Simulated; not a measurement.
# Stretching a chain: zigzag Se chain

Runs of a zigzag Se chain, by PBE; each point is a run of its own.

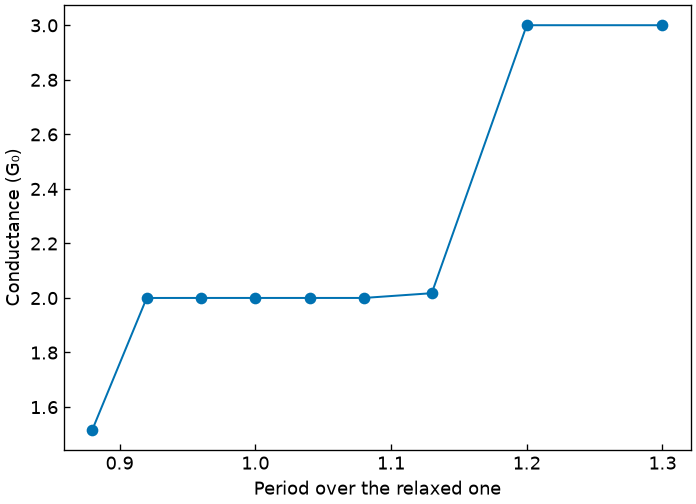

At the relaxed period the conductance is 2.00 G₀; squeezed to 0.88 of it the chain has 1.52 and drawn out to 1.30 it has 3.00. The atoms stay evenly spaced along the axis here, where a real chain might bend, pair up or break. The values count the open channels of a perfect chain, without contacts. Thermal smearing or an odd number of channels over both spins keeps some of them from being whole numbers.

| Period over the relaxed one | Conductance (G₀) |
| --- | --- |
| 0.88 | 1.52 |
| 0.92 | 2.00 |
| 0.96 | 2.00 |
| 1 | 2.00 |
| 1.04 | 2.00 |
| 1.08 | 2.00 |
| 1.13 | 2.02 |
| 1.2 | 3.00 |
| 1.3 | 3.00 |

Unless a measurement is named, the values are calculated.

Wall times in the study that this comes from, which may hold more runs than are used here (SCF and transmission, PBE, spin-polarised, Se, 2 atoms, cutoff 420 eV), all on 4 threads of Arm Neoverse V2, shared host:

| k-mesh | runs | wall time |
| --- | --- | --- |
| 1×1×22 | 2 | 44 to 49 s each |
| 1×1×21 | 1 | 32 s |
| 1×1×20 | 1 | 35 s |
| 1×1×19 | 1 | 31 s |
| 1×1×18 | 2 | 31 s each |
| 1×1×17 | 1 | 30 s |
| 1×1×15 | 1 | 29 s |
